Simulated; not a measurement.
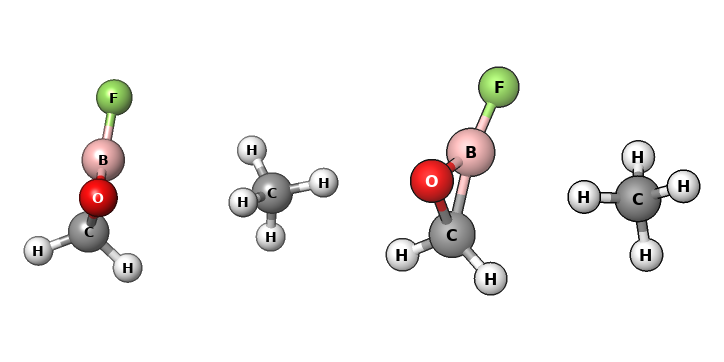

Two views of one molecule.

Computed geometry: PBE0-D4/def2-TZVP optimisation. No frequency run is at hand to confirm it as a minimum.

> Count the atoms of each element.

C₂H₆BFO, 11 atoms: 2 carbon, 6 hydrogen, 1 boron, 1 fluorine and 1 oxygen. Judged by distances it falls into 2 fragments: CH2BFO, CH4.

> Give the symmetry (Schoenflies symbol).

C1.

> Count the bonded pairs by element.

6 C–H, 1 C–B, 1 C–O, 1 B–O, 1 B–F. Sticks follow a distance rule.

Timing: a run of the PBE0-D4/def2-TZVP calculation behind this (11 atoms in its input) took 1.7 min on 4 threads of Arm Neoverse V1. The host was shared, and the program was a development build.
